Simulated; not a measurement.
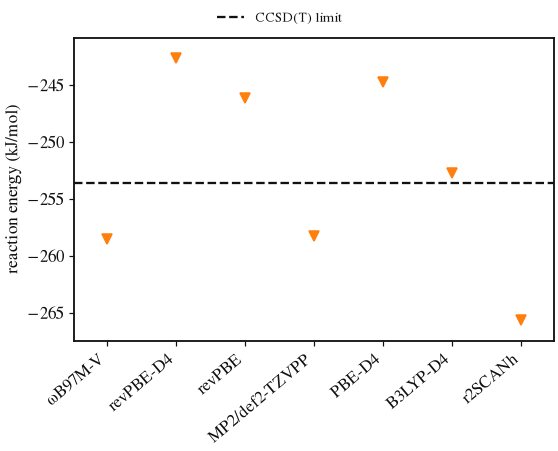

Electronic reaction energy of NaNH₂ ([NH2][Na]) + HI (I) → NaI ([Na][I]) + NH₃ (N) (SMILES in brackets) at several levels (functionals in def2-TZVPP unless a basis is named), isolated molecules at PBE0-D4 triple-zeta geometries, minima by their frequencies, no zero-point or thermal terms. The line is frozen-core CCSD(T) at the basis limit (MP2 extrapolated from triple and quadruple zeta, plus CCSD(T) less MP2 in a smaller set). No dispersion term is added to revPBE and r2SCANh. The distance of MP2/def2-TZVPP to the limit includes basis error. Core potentials past Kr.

### What range do the values span, the line included?

From −265.6 kJ/mol (r2SCANh) to −242.7 kJ/mol (revPBE-D4).

### What do zero-point energy and temperature add?

Zero-point change 20.7 kJ/mol; at 298.15 K and 1 bar the CCSD(T) limit plus thermal terms gives an enthalpy of reaction of −235.1 and a free energy of −227.9 kJ/mol (harmonic PBE0-D4 modes, ideal gas).

Note: outer-core shells are correlated without core-valence functions, which makes the correlated values less sure; spin-orbit coupling is left out, and with I it can shift these values.
